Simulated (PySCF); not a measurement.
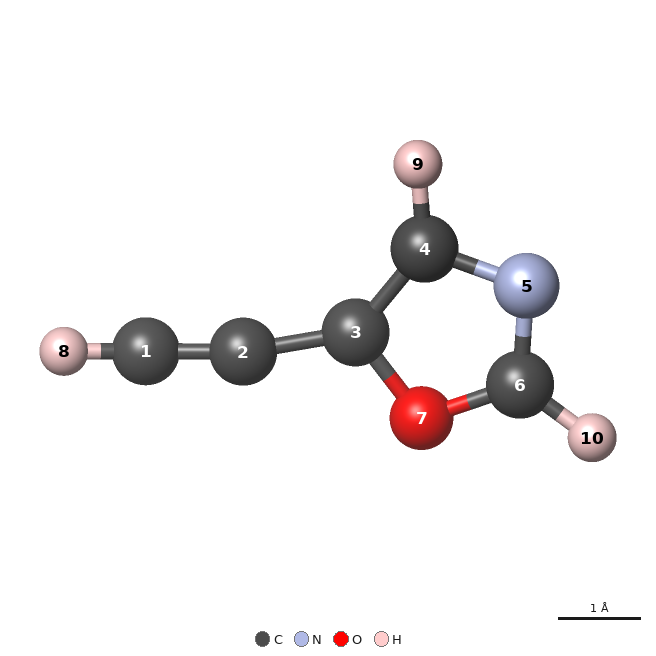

The view is orthographic, and the bar gives the scale. Geometry: a frame of a GFN2-xTB molecular-dynamics simulation, not a minimum.

Give an XYZ file in the frame of the picture: x to the right, y up, z towards the viewer, origin at the mean of the atomic positions.

```xyz
10
C5H3NO
C   -2.77  -0.23  -0.26
C   -1.57  -0.23  -0.15
C   -0.19   0.00  -0.15
C    0.66   1.03   0.24
N    1.91   0.57   0.32
C    1.83  -0.64  -0.01
O    0.62  -1.05  -0.34
H   -3.77  -0.23  -0.12
H    0.57   2.07   0.50
H    2.71  -1.29  -0.03
```

The PBE0/pcSseg-1 NMR shielding run behind this (10 atoms in its input) took 32 s of wall time on one thread (processor not recorded).
